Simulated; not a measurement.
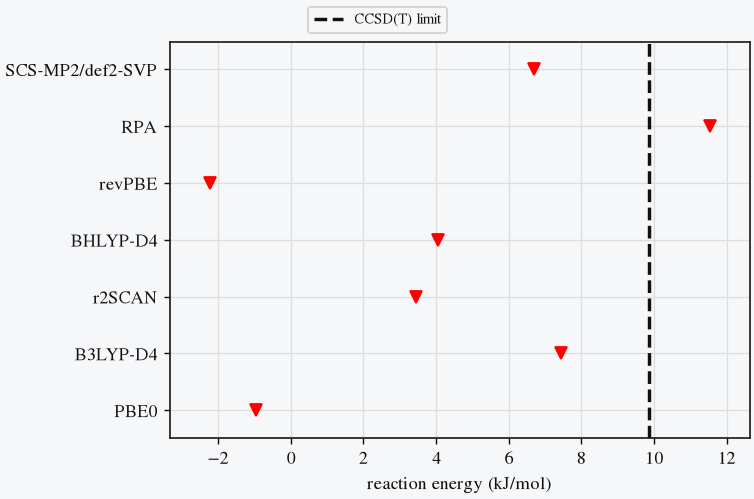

Electronic reaction energy of C₂H₆Br₂GaN (C[N](C)[Ga]([Br])[Br]) + NH₃ (N) → GaNH₂Br₂ ([NH2][Ga]([Br])[Br]) + C₂H₇N (CNC) (SMILES in brackets) at several levels (functionals in def2-TZVPP unless a basis is named), isolated molecules at PBE0-D4 triple-zeta geometries, minima by their frequencies, no zero-point or thermal terms. The line is frozen-core CCSD(T) at the basis limit (MP2 extrapolated from triple and quadruple zeta, plus CCSD(T) less MP2 in a smaller set). RPA holds a correlation term that converges slowly with the basis, so part of the distance to the limit is basis error. No dispersion term is added to revPBE, r2SCAN and PBE0. The distance of SCS-MP2/def2-SVP to the limit includes basis error.

### What range do the values span, the line included?

From −2.2 kJ/mol (revPBE) to 11.5 kJ/mol (RPA).

### Give the values.

```
           level  kJ/mol  less CCSD(T) limit
SCS-MP2/def2-SVP     6.7                −3.2
             RPA    11.5                 1.7
          revPBE    −2.2               −12.1
        BHLYP-D4     4.1                −5.8
          r2SCAN     3.4                −6.4
        B3LYP-D4     7.4                −2.4
            PBE0    −1.0               −10.8
   CCSD(T) limit     9.9                 0.0
```

Caveats: no scalar relativity up to krypton; outer-core shells are correlated without core-valence functions, which makes the correlated values less sure; one conformer of each flexible molecule.
